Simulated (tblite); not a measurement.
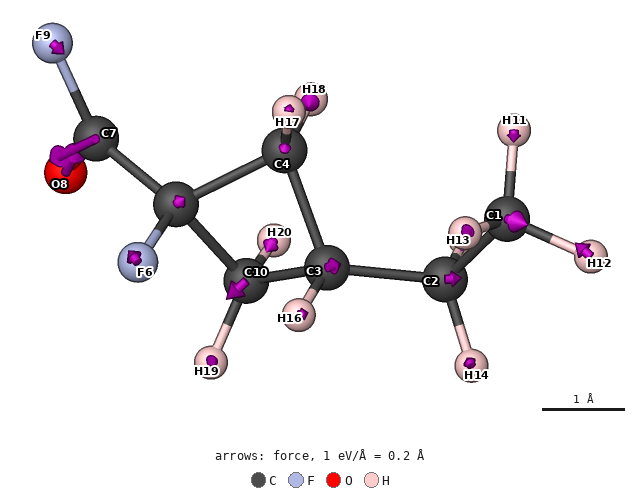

Starting geometry of C7H10F2O with the computed forces as purple arrows. Style: ball-and-stick. Shown at a tilt.

Level of theory: GFN2-xTB geometry optimisation, gas phase (tblite 0.8.0). 

### Is this structure relaxed? If not, where do the atoms go?

It isn't relaxed: the largest force vector, on a C atom, is 5.43 eV/Å. The final displacements have little in common with the starting forces (cosine between the two patterns 0.21). The atom that moves furthest after the best rigid fit is the O atom (2.24 Å). Largest moves by element: O 2.24 Å, F 1.32 Å, H 1.28 Å, C 0.97 Å. Some distances before and after: C–O 1.245 → 1.182 Å, C–H 1.136 → 1.087 Å, C–C 1.459 → 1.501 Å, C–C 1.506 → 1.542 Å. Among the angles between lasting bonds that change: C–C–F 126.2° → 112.7°, C–C–O 117.2° → 127.3°, C–C–C 82.9° → 90.2°. Among other motions, torsion angles change about C–C by about 75°, C–C by about 25°. The energy falls by 32.4 kcal/mol in 128 geometry steps. Cost: 0.78 s on 1 thread of Arm Neoverse V2, on a shared host.
